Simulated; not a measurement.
# The potential across B/Pb(110)

A slab of B/Pb(110) between vacuum on both sides (PBE, 3 × 5 k-points in the plane). The curve is the electrostatic potential energy of an electron, averaged over planes parallel to the surface; zero is the Fermi level.

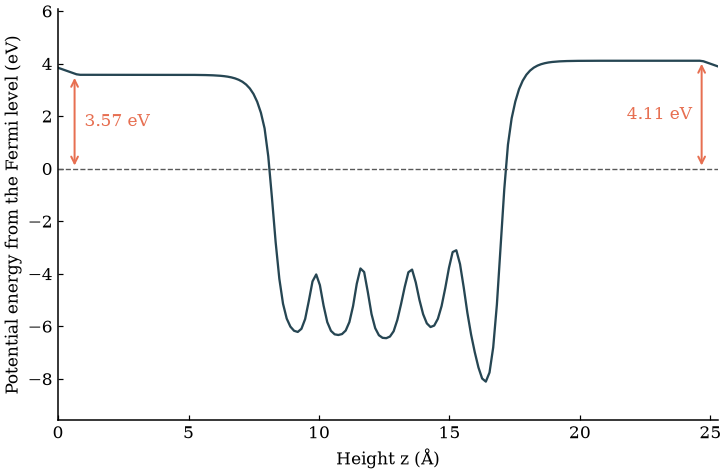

Away from the slab the potential is flat, and its height above the Fermi level is the work function: 4.11 eV on the upper face and 3.57 eV on the lower one. The difference of 0.54 eV is the step that the slab's dipole makes between its two sides. The kink at the cell's edge is the counter-step of the dipole correction. There is one B atom to 34.7 Å² of surface. B sits on the upper face alone, in hollows; whether it would rather sit elsewhere isn't told here. The lower face is bare. Near the atoms the curve depends on how their cores are smoothed; only its flat parts count here. With so few layers the work function can still change by about a tenth of an eV as the slab grows.

Values given without a source come from calculations.

Measured cost: 7.3 min on 4 threads of Arm Neoverse V1, shared host (relaxation of atoms and DOS, PBE, BPb10, 22 atoms, k-mesh 3×5×1, cutoff 420 eV).
